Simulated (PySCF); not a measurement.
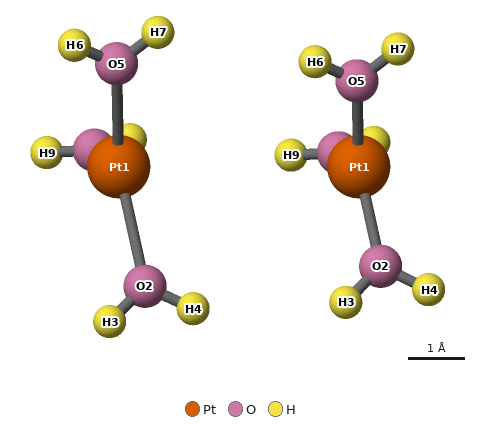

Two geometries of PtH₆O₃, drawn at one scale. One is the start of a relaxation, the other its converged end. The picture is a ball-and-stick view, seen from a free direction.

These are results of PySCF, RKS r2SCAN, Pt def2-SVP with ECP60, O def2-SVP, H def2-SVP; non-relativistic Hamiltonian with scalar-relativistic core potentials; density fitting, not measurements. Settings: symmetry kept (D3h).

Q: Which of the two is the end point?

A: The left one is the relaxed one. The largest moves after the best rigid fit, 0.40 Å, are those of O atoms. Largest moves by element: O 0.40 Å, H 0.38 Å. Pt stays in place. Near-neighbour distances that change, for instance: O–Pt 1.980 → 2.377 Å, H–O 0.970 → 0.965 Å. Bond angles that change, for instance: H–O–H 105.1° → 107.2°. The energy falls by 1.950 eV in 16 geometry steps. Largest force component: 4.7 eV/Å at the start, 0.0039 eV/Å at the end. The run took 97 s on 2 threads of Arm Neoverse V2 (shared host), peak memory 1.3 GiB.
